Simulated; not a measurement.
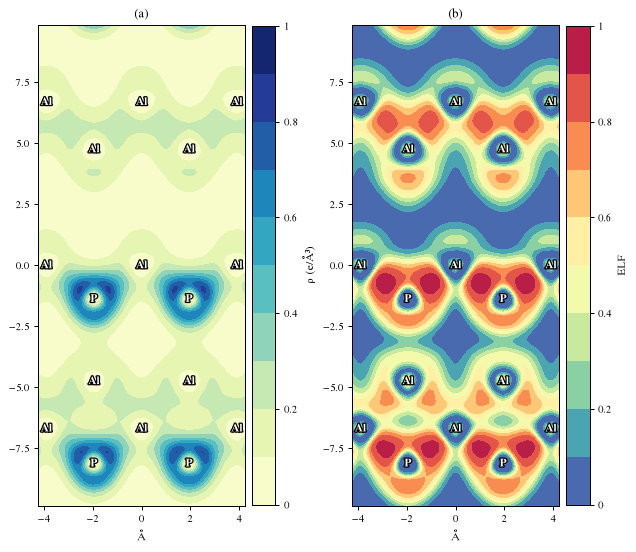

Figure 1: Al₅P₂. (a) valence pseudo-density; (b) ELF on the (010) plane of the conventional cell.

Space group I-4m2; a generated structure, not necessarily the stable one; computed without spin polarisation.

Theory: DFT PBE, scalar-relativistic, plane waves, PAW.

> What do the fields say about this system?

The plane passes through Al and P nuclei.
Al–P (2.39 Å): the density is about 0.5 e/Å³ at the midpoint; the ELF peaks at about 0.95 between the atoms.
Between the atoms the lowest density in this plane is 0.02 e/Å³.

The PBE single point behind this (7 atoms in its input) needed 2.6 min (wall time) on one thread of Intel Xeon 6975P-C (Granite Rapids), with a peak memory of 1.1 GiB. The host was shared, and the program was a development build.
